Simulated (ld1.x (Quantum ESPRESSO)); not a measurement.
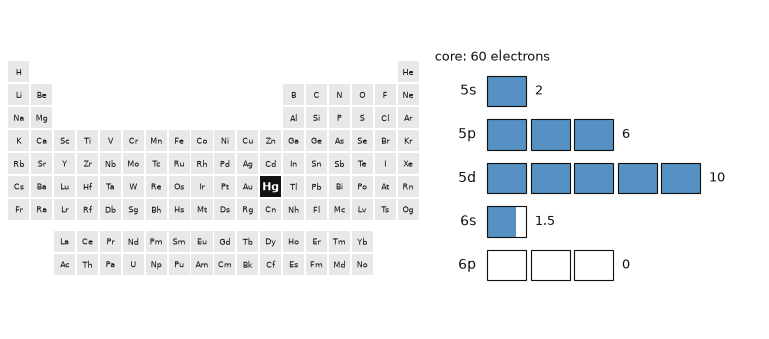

Left, the place of mercury in the periodic table; right, the valence shells of the reference configuration: a box for each of the 2l + 1 orbitals, shaded by the share of the shell that is filled, with the electron count at the right.

# Hg: pseudopotential generation (part 1 of 2)

System: mercury (Hg, Z = 80), core [Kr] 4d10 4f14, reference valence 5s2 5p6 5d10 6s1.5 6p0 (an ion of charge +0.5), valence charge 20.
Method: PAW potential, PBE, scalar-relativistic, made with ld1.x (Quantum ESPRESSO) 7.5.

### Input
```
 &input
   title='Hg', zed=80., rel=1, dft='PBE', iswitch=3,
   config='[Xe] 4f14 5d10 6s1.5 6p0',
   nld=3, rlderiv=2.95, eminld=-11.0, emaxld=5.0, deld=0.04
 /
 &inputp
   pseudotype=3, lpaw=.true., tm=.true., lloc=-2, rcloc=1.32,
   nlcc=.false.,
   which_augfun='GAUSS', rmatch_augfun=1.58,
   file_pseudopw='Hg.UPF', file_wfcaegen='ae.wfc', file_wfcncgen='nc.wfc', file_beta='beta', file_chi='chi', file_wfcusgen='us.wfc'
 /
6
5S  1  0   2.00   0.00  1.40  1.70  0.0
6S  2  0   1.50   0.00  1.40  1.70  0.0
5P  2  1   6.00   0.00  1.82  2.42  0.0
6P  3  1   0.00   0.00  1.82  2.42  0.0
5D  3  2  10.00   0.00  2.30  2.72  0.0
5D  3  2   0.00  -0.10  2.30  2.72  0.0
 &test
   configts(1)='5s2 5p6 5d10 6s1.5 6p0'
 /
```

### Input of the test run
```
 &input
   title='Hg', zed=80., rel=1, dft='PBE', iswitch=2,
   config='[Xe] 4f14 5d10 6s1.5 6p0'
 /
 &test
   file_pseudo='Hg.UPF', nconf=8,
   configts(1)='5s2 5p6 5d10 6s1.5 6p0',
   configts(2)='5s2 5p6 5d10 6s2 6p0',
   configts(3)='5s2 5p6 5d10 6s1 6p0',
   configts(4)='5s2 5p6 5d10 6s0 6p0',
   configts(5)='5s2 5p6 5d10 6s0 6p2',
   configts(6)='5s2 5p6 5d10 6s0 6p1',
   configts(7)='5s2 5p6 5d8 6s0 6p0',
   configts(8)='5s2 5p5 5d10 6s2 6p0'
 /
```

Run as:
```bash
ld1.x < Hg.in > Hg.out
```

### Log
```
     Program LD1 v.7.5
     --------------------------- All-electron run ----------------------------

     Hg
     scalar relativistic calculation

     atomic number is 80.00
     dft =PBE   lsd =0 sic =0 latt =0  beta=0.20 tr2=1.0E-14
     Exchange-correlation= PBE
                           (   1   4   3   4   0   0   0)
     mesh =1279 r(mesh) =  98.78773 a.u. xmin = -7.00 dx = 0.01250
     1 Ry =  13.60569312 eV, c = 137.03599908

     n l     nl                  e(Ry)          e(Ha)          e(eV)
     1 0     1S 1( 2.00)     -6114.5414     -3057.2707    -83192.5739
     2 0     2S 1( 2.00)     -1083.9358      -541.9679    -14747.6983
     2 1     2P 1( 6.00)      -934.5632      -467.2816    -12715.3797
     3 0     3S 1( 2.00)      -257.4654      -128.7327     -3502.9948
     3 1     3P 1( 6.00)      -214.3188      -107.1594     -2915.9554
     4 0     4S 1( 2.00)       -56.8603       -28.4302      -773.6241
     4 1     4P 1( 6.00)       -42.7181       -21.3591      -581.2099
     3 2     3D 1(10.00)      -168.9791       -84.4895     -2299.0774
     5 0     5S 1( 2.00)        -9.0086        -4.5043      -122.5688
     5 1     5P 1( 6.00)        -5.2125        -2.6063       -70.9201
     4 2     4D 1(10.00)       -25.9533       -12.9766      -353.1123
     4 3     4F 1(14.00)        -7.3687        -3.6844      -100.2566
     5 2     5D 1(10.00)        -1.0447        -0.5223       -14.2134
     6 0     6S 1( 1.50)        -0.7831        -0.3916       -10.6552
     6 1     6P 1( 0.00)        -0.2998        -0.1499        -4.0785

     final scf error:  3.5E-15 reached in  32 iterations

     Etot =  -39245.112551 Ry,  -19622.556276 Ha, -533956.957948 eV

     Ekin =   44069.041019 Ry,   22034.520510 Ha,  599589.848329 eV
     Encl =  -97758.917769 Ry,  -48879.458884 Ha,-1330077.835201 eV
     Eh   =   15185.173475 Ry,    7592.586738 Ha,  206604.810324 eV
     Exc  =    -740.409276 Ry,    -370.204638 Ha,  -10073.781400 eV

     normalization and overlap integrals

     s(1S/1S) =  1.000000  <r> =   0.0166  <r2> =    0.0004  r(max) =   0.0102
     s(2S/2S) =  1.000000  <r> =   0.0699  <r2> =    0.0058  r(max) =   0.0589
     s(2P/2P) =  1.000000  <r> =   0.0633  <r2> =    0.0049  r(max) =   0.0488
     s(3S/3S) =  1.000000  <r> =   0.1806  <r2> =    0.0373  r(max) =   0.1662
     s(3P/3P) =  1.000000  <r> =   0.1821  <r2> =    0.0385  r(max) =   0.1662
     s(4S/4S) =  1.000000  <r> =   0.3992  <r2> =    0.1798  r(max) =   0.3746
     s(4P/4P) =  1.000000  <r> =   0.4254  <r2> =    0.2057  r(max) =   0.3938
     s(3D/3D) =  1.000000  <r> =   0.1650  <r2> =    0.0319  r(max) =   0.1361
     s(5S/5S) =  1.000000  <r> =   0.9016  <r2> =    0.9117  r(max) =   0.8232
     s(5P/5P) =  1.000000  <r> =   1.0397  <r2> =    1.2225  r(max) =   0.9328
     s(4D/4D) =  1.000000  <r> =   0.4489  <r2> =    0.2327  r(max) =   0.4037
     s(4F/4F) =  1.000000  <r> =   0.4825  <r2> =    0.2810  r(max) =   0.3653
     s(5D/5D) =  1.000000  <r> =   1.4850  <r2> =    2.6203  r(max) =   1.1682
     s(6S/6S) =  1.000000  <r> =   2.5952  <r2> =    7.6882  r(max) =   2.1825
     s(6P/6P) =  1.000000  <r> =   3.8202  <r2> =   16.9561  r(max) =   3.0207

     ------------------------ End of All-electron run ------------------------

     --------------------- Generating PAW atomic setup --------------------

      Generating local potential from pseudized AE potential:
      Matching radius rcloc =   1.3200
      Enforcing V''(0)=0 (lloc=-2)

      Local pseudo, rcloc= 1.307 Estimated cut-off energy=    18.84 Ry

      Computing core charge for PAW:

       r > 0.72 : true rho core
       r < 0.72 : rho core = a sin(br)/r    a=  57.63  b=   3.74

      Integrated core pseudo-charge :  14.53
      Wfc-us  5S rcutus= 1.721  Estimated cut-off energy=    19.67 Ry
      Wfc-us  6S rcutus= 1.721  Estimated cut-off energy=    39.92 Ry
      Wfc-us  5P rcutus= 2.442  Estimated cut-off energy=    15.46 Ry
      Wfc-us  6P rcutus= 2.442  Estimated cut-off energy=    12.00 Ry
      Wfc-us  5D rcutus= 2.699  Estimated cut-off energy=    16.64 Ry
      Wfc-us  5D rcutus= 2.699  Estimated cut-off energy=    29.27 Ry

     Required augmentation: GAUSS   radius:    1.580000
     Message from routine us2paw:
     GAUSS augmentation functions are ususally harder than BESSEL; use BESSEL instead unless you have discontinuity in local potential

     Estimated PAW energy =-1010.994165 Ryd

     The PAW screened D coefficients
     2.64818     5.94290     0.00000     0.00000     0.00000     0.00000
     5.94290     4.14660     0.00000     0.00000     0.00000     0.00000
     0.00000     0.00000    -4.41323    -0.54006     0.00000     0.00000
     0.00000     0.00000    -0.54006     0.26723     0.00000     0.00000
     0.00000     0.00000     0.00000     0.00000    -0.89882     0.17234
     0.00000     0.00000     0.00000     0.00000     0.17234    -0.22699

     The PAW descreened D coefficients (US)
     7.38948     2.27941     0.00000     0.00000     0.00000     0.00000
     2.27941     0.31095     0.00000     0.00000     0.00000     0.00000
     0.00000     0.00000    13.36259     2.72252     0.00000     0.00000
     0.00000     0.00000     2.72252    -0.05498     0.00000     0.00000
     0.00000     0.00000     0.00000     0.00000    13.18361    -0.92937
     0.00000     0.00000     0.00000     0.00000    -0.92937   -15.89357

     ------------------- End of pseudopotential generation -------------------

     --------------------------- All-electron run ----------------------------

     Hg
     scalar relativistic calculation

     atomic number is 80.00
     dft = SLA  PW   PBX  PBC   lsd =0 sic =0 latt =0  beta=0.20 tr2=1.0E-14
     Exchange-correlation=  SLA  PW   PBX  PBC
                           (   1   4   3   4   0   0   0)
     mesh =1279 r(mesh) =  98.78773 a.u. xmin = -7.00 dx = 0.01250
     1 Ry =  13.60569312 eV, c = 137.03599908

     n l     nl                  e(Ry)          e(Ha)          e(eV)
     1 0     1S 1( 2.00)     -6114.5414     -3057.2707    -83192.5739
     2 0     2S 1( 2.00)     -1083.9358      -541.9679    -14747.6983
     2 1     2P 1( 6.00)      -934.5632      -467.2816    -12715.3797
     3 0     3S 1( 2.00)      -257.4654      -128.7327     -3502.9948
     3 1     3P 1( 6.00)      -214.3188      -107.1594     -2915.9554
     4 0     4S 1( 2.00)       -56.8603       -28.4302      -773.6241
     4 1     4P 1( 6.00)       -42.7181       -21.3591      -581.2099
     3 2     3D 1(10.00)      -168.9791       -84.4895     -2299.0774
     5 0     5S 1( 2.00)        -9.0086        -4.5043      -122.5688
     5 1     5P 1( 6.00)        -5.2125        -2.6063       -70.9201
     4 2     4D 1(10.00)       -25.9533       -12.9766      -353.1123
     4 3     4F 1(14.00)        -7.3687        -3.6844      -100.2566
     5 2     5D 1(10.00)        -1.0447        -0.5223       -14.2134
     6 0     6S 1( 1.50)        -0.7831        -0.3916       -10.6552
     6 1     6P 1( 0.00)        -0.2998        -0.1499        -4.0785

     final scf error:  3.5E-15 reached in  32 iterations

     Etot =  -39245.112551 Ry,  -19622.556276 Ha, -533956.957948 eV

     Ekin =   44069.041019 Ry,   22034.520510 Ha,  599589.848329 eV
     Encl =  -97758.917769 Ry,  -48879.458884 Ha,-1330077.835201 eV
     Eh   =   15185.173475 Ry,    7592.586738 Ha,  206604.810324 eV
     Exc  =    -740.409276 Ry,    -370.204638 Ha,  -10073.781400 eV

     normalization and overlap integrals

     s(1S/1S) =  1.000000  <r> =   0.0166  <r2> =    0.0004  r(max) =   0.0102
     s(2S/2S) =  1.000000  <r> =   0.0699  <r2> =    0.0058  r(max) =   0.0589
     s(2P/2P) =  1.000000  <r> =   0.0633  <r2> =    0.0049  r(max) =   0.0488
     s(3S/3S) =  1.000000  <r> =   0.1806  <r2> =    0.0373  r(max) =   0.1662
     s(3P/3P) =  1.000000  <r> =   0.1821  <r2> =    0.0385  r(max) =   0.1662
     s(4S/4S) =  1.000000  <r> =   0.3992  <r2> =    0.1798  r(max) =   0.3746
     s(4P/4P) =  1.000000  <r> =   0.4254  <r2> =    0.2057  r(max) =   0.3938
     s(3D/3D) =  1.000000  <r> =   0.1650  <r2> =    0.0319  r(max) =   0.1361
     s(5S/5S) =  1.000000  <r> =   0.9016  <r2> =    0.9117  r(max) =   0.8232
     s(5P/5P) =  1.000000  <r> =   1.0397  <r2> =    1.2225  r(max) =   0.9328
     s(4D/4D) =  1.000000  <r> =   0.4489  <r2> =    0.2327  r(max) =   0.4037
     s(4F/4F) =  1.000000  <r> =   0.4825  <r2> =    0.2810  r(max) =   0.3653
     s(5D/5D) =  1.000000  <r> =   1.4850  <r2> =    2.6203  r(max) =   1.1682
     s(6S/6S) =  1.000000  <r> =   2.5952  <r2> =    7.6882  r(max) =   2.1825
     s(6P/6P) =  1.000000  <r> =   3.8202  <r2> =   16.9561  r(max) =   3.0207

     ------------------------ End of All-electron run ------------------------

     Computing logarithmic derivative in   2.96460

       Warning: n=3, l=1 expected 1 nodes, found 0
       Setting wfc to zero for this iteration
       (This warning will only be printed once per wavefunction)

       Zero norm: self consistency problem; state:  5 (l=  1, j=0.0)
     Computing logarithmic derivative in   2.96460
     Computing the partial wave expansion
     R is outside the sphere for l=    0 j= 0.00
     R is outside the sphere for l=    0 j= 0.00
     R is outside the sphere for l=    1 j= 0.00
     R is outside the sphere for l=    1 j= 0.00
     R is outside the sphere for l=    2 j= 0.00
     R is outside the sphere for l=    2 j= 0.00

     ---------------------- Testing the pseudopotential ----------------------

     Hg
     scalar relativistic calculation

     atomic number is 80.00   valence charge is 20.00
     dft = SLA  PW   PBX  PBC   lsd =0 sic =0 latt =0  beta=0.20 tr2=1.0E-14
     mesh =1279 r(mesh) =  98.78773 xmin = -7.00 dx = 0.01250

     n l     nl             e AE (Ry)        e PS (Ry)    De AE-PS (Ry)
     1 0     5S   1( 2.00)       -9.00864       -9.00859       -0.00005
     2 1     5P   1( 6.00)       -5.21253       -5.21248       -0.00005
     3 2     5D   1(10.00)       -1.04467       -1.04463       -0.00003
     2 0     6S   1( 1.50)       -0.78314       -0.78313       -0.00001
     3 1     6P   1( 0.00)       -0.29976       -0.29976        0.00000

     eps = 8.8E-15  iter = 13

     Etot =  -39245.112551 Ry,  -19622.556276 Ha, -533956.957948 eV
     Etotps = -1010.994169 Ry,    -505.497084 Ha,  -13755.276409 eV

     Ekin =     512.305850 Ry,     256.152925 Ha,    6970.276177 eV
     Encl =   -1039.372637 Ry,    -519.686318 Ha,  -14141.385136 eV
     Ehrt =     256.482004 Ry,     128.241002 Ha,    3489.615443 eV
     Ecxc =    -740.409386 Ry,    -370.204693 Ha,  -10073.782894 eV

     ---------------------- End of pseudopotential test ----------------------
```

### Output of the test run (extracts)
```
     ---------------------- Testing the pseudopotential ----------------------

     Hg
     scalar relativistic calculation

     atomic number is 80.00   valence charge is 20.00
     dft =SLA  PW   PBX  PBC   lsd =0 sic =0 latt =0  beta=0.20 tr2=1.0E-14
     mesh =1279 r(mesh) =  98.78773 xmin = -7.00 dx = 0.01250

     n l     nl             e AE (Ry)        e PS (Ry)    De AE-PS (Ry)
     1 0     5S   1( 2.00)       -9.00864       -9.00859       -0.00005
     2 1     5P   1( 6.00)       -5.21253       -5.21248       -0.00005
     3 2     5D   1(10.00)       -1.04467       -1.04463       -0.00003
     2 0     6S   1( 1.50)       -0.78314       -0.78313       -0.00001
     3 1     6P   1( 0.00)       -0.29976       -0.29976        0.00000

     eps = 9.1E-15  iter = 13

     Etot =  -39245.112551 Ry,  -19622.556276 Ha, -533956.957948 eV
     Etotps = -1010.994169 Ry,    -505.497085 Ha,  -13755.276413 eV

     Ekin =     512.305849 Ry,     256.152925 Ha,    6970.276172 eV
     Encl =   -1039.372637 Ry,    -519.686318 Ha,  -14141.385138 eV
     Ehrt =     256.482005 Ry,     128.241002 Ha,    3489.615447 eV
     Ecxc =    -740.409386 Ry,    -370.204693 Ha,  -10073.782894 eV

     ---------------------- End of pseudopotential test ----------------------

     ---------------------- Testing the pseudopotential ----------------------

     Hg
     scalar relativistic calculation

     atomic number is 80.00   valence charge is 20.00
     dft =SLA  PW   PBX  PBC   lsd =0 sic =0 latt =0  beta=0.20 tr2=1.0E-14
     mesh =1279 r(mesh) =  98.78773 xmin = -7.00 dx = 0.01250

     n l     nl             e AE (Ry)        e PS (Ry)    De AE-PS (Ry)
     1 0     5S   1( 2.00)       -8.68619       -8.70117        0.01498  !
     2 1     5P   1( 6.00)       -4.88878       -4.89774        0.00896  !
     3 2     5D   1(10.00)       -0.72470       -0.72395       -0.00075
     2 0     6S   1( 2.00)       -0.50100       -0.50095       -0.00005
     3 1     6P   1( 0.00)       -0.07687       -0.07687        0.00000

     eps = 4.4E-15  iter = 51

     Etot =  -39245.432733 Ry,  -19622.716367 Ha, -533961.314251 eV
     Etotps = -1011.314412 Ry,    -505.657206 Ha,  -13759.633544 eV
     dEtot_ae =      -0.320182 Ry
     dEtot_ps =      -0.320243 Ry,   Delta E=       0.000061 Ry

     Ekin =     510.708316 Ry,     255.354158 Ha,    6948.540620 eV
     Encl =   -1044.234512 Ry,    -522.117256 Ha,  -14207.534317 eV
     Ehrt =     262.747136 Ry,     131.373568 Ha,    3574.856897 eV
     Ecxc =    -740.535352 Ry,    -370.267676 Ha,  -10075.496743 eV

     ---------------------- End of pseudopotential test ----------------------
```

(Continued in part 2.) Outcome of the run: generated, but the overlap operator is not positive, so unusable; ld1.x warns of wrong node counts.

Run time: the calculation behind this took 3.1 s on one thread (processor not recorded).
